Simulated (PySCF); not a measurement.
```xyz
16

C    -3.0407    0.4374    0.5632
C    -1.8073    0.3311   -0.2681
C    -0.7767   -0.4460    0.0148
C     0.4577   -0.5506   -0.8373
C     1.6432   -0.3026   -0.0511
C     2.6097   -0.0987    0.6436
B     3.8196    0.1616    1.5035
F     5.0491    0.1994    1.0230
F     3.7373    0.3710    2.8047
H    -2.9669   -0.1789    1.4556
H    -3.9114    0.1218   -0.0118
H    -3.2020    1.4726    0.8622
H    -1.7954    0.9423   -1.1624
H    -0.7750   -1.0570    0.9073
H     0.4170    0.1645   -1.6634
H     0.5339   -1.5589   -1.2604
```

Geometry: GFN2-xTB.

Computed with PySCF 2.14.0, PBE0/pcSseg-1, SCF density, gas phase, non-relativistic.

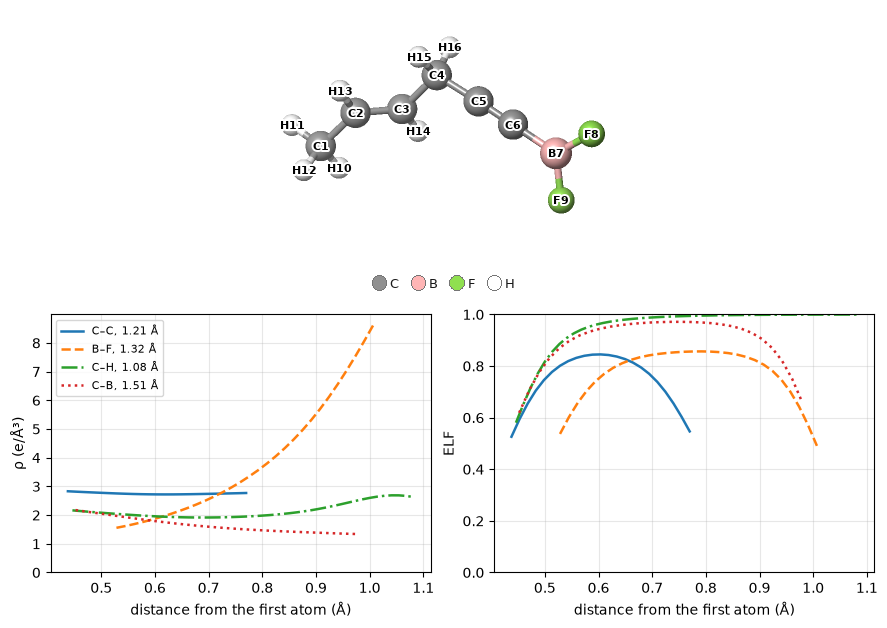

C₆H₇BF₂. Electron density and electron localisation function along straight lines between neighbouring atoms. The curves leave out the atomic cores. The structure is drawn too.

### Compare the contacts.

C–C (1.21 Å): ρ is about 2.7 e/Å³ halfway; the ELF peaks at about 0.85 between the atoms: a multiple bond.
B–F (1.32 Å): the density is about 2.2 e/Å³ at the midpoint; the ELF peaks at about 0.85 between the atoms; a polar covalent bond.
C–H (1.08 Å): ρ at the midpoint is about 2 e/Å³; the ELF climbs to about 1 towards the hydrogen, as it does in any bond to H (a covalent bond by its length).
C–B (1.51 Å): ρ is about 1.5 e/Å³ halfway; the ELF peaks at about 1 between the atoms; a covalent bond.

The PBE0/pcSseg-1 NMR shielding run behind this (16 atoms in its input) needed 38 s on one thread of Arm Neoverse V1, with a peak memory of 0.82 GiB. The host was shared with other jobs.
